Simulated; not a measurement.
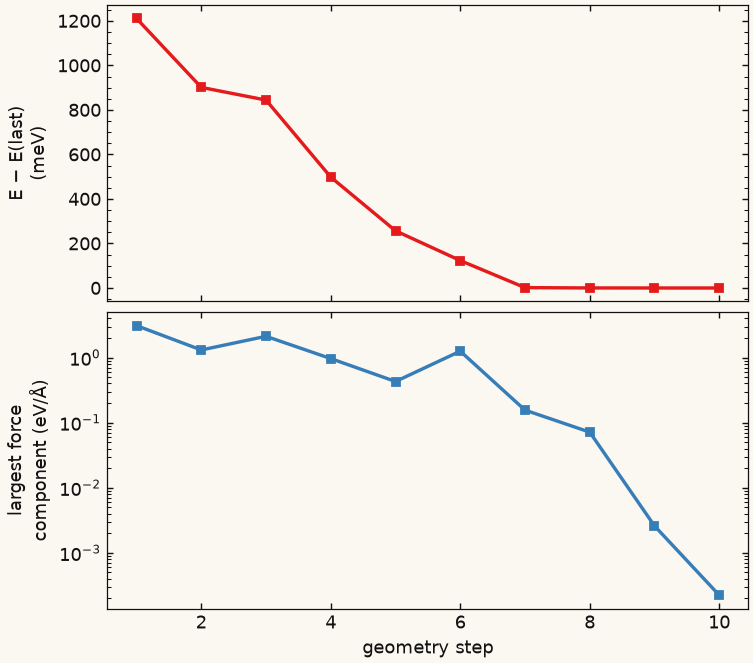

History of a geometry optimisation.

```
crystal:
  periodic: [false, false, false]
  atoms:
    - {symbol: B, position_ang: [-1.551942, 0.803374, -0.828476]}
    - {symbol: Si, position_ang: [-0.149077, -0.075256, -0.024201]}
    - {symbol: Cl, position_ang: [1.525122, -0.813899, 0.800241]}
basis:
  gaussian: {orbitals: def2-SVP}
hamiltonian: {xc: pbe0, dispersion: d4}
relax: {f_tol: 0.002, max_steps: 80, max_displacement: 0.5}
```

Launched with:
```bash
dft run in.yaml --threads 2 --pin off --events-out ev --progress --plain --max-ram 3481MiB
```

Q: How did it end, and what did it gain?

A: The optimisation met its thresholds at geometry 10, counting the start as the first. The energy fell by about 1200 meV from the first step to the last. The largest force on an atom goes from about 3.1 eV/Å at the start to 2.2 × 10⁻⁴ eV/Å at the end.

Cost: the run behind this (3 atoms in its input) took 11 s of wall time on 2 threads of Arm Neoverse V1. The host was shared with other jobs. The program was a development build.
